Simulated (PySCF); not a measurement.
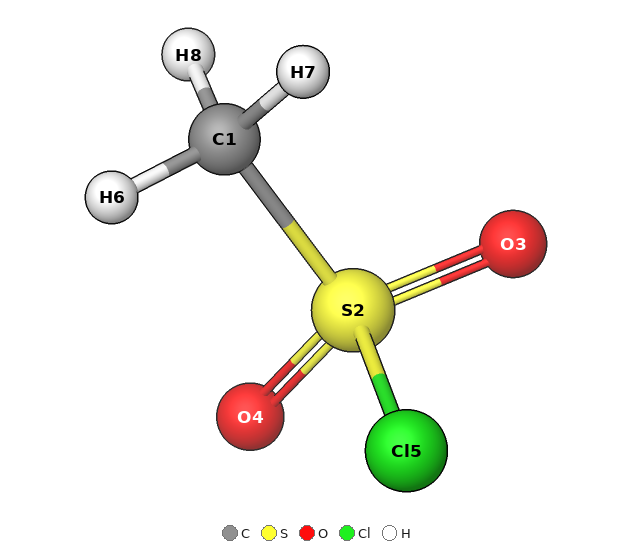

The geometry was computed by an optimisation with GFN2-xTB. No frequency run is at hand to confirm it as a minimum. Method: B3LYP/pcJ-1 indirect spin-spin coupling, non-relativistic, gas phase (PySCF 2.14.0). Isotopes: 13C, 1H, 17O, 33S.

Give the spin–spin coupling constants of these pairs, with the number of bonds between them: C1/O4, S2/H8, O3/O4, H6/H7, H7/H8, O4/H7.

| pair | bonds apart | J (Hz) |
| --- | --- | --- |
| C1, O4 | 2 | 0.9 |
| S2, H8 | 2 | −0.7 |
| O3, O4 | 2 | −5.7 |
| H6, H7 | 2 | −12.1 |
| H7, H8 | 2 | −13.2 |
| O4, H7 | 3 | −1.1 |

The B3LYP/pcJ-1 indirect spin-spin coupling run behind this (8 atoms in its input) took 24 s on one thread of Arm Neoverse V1, with a peak memory of 0.74 GiB. The host was shared with other jobs, which can slow a run.
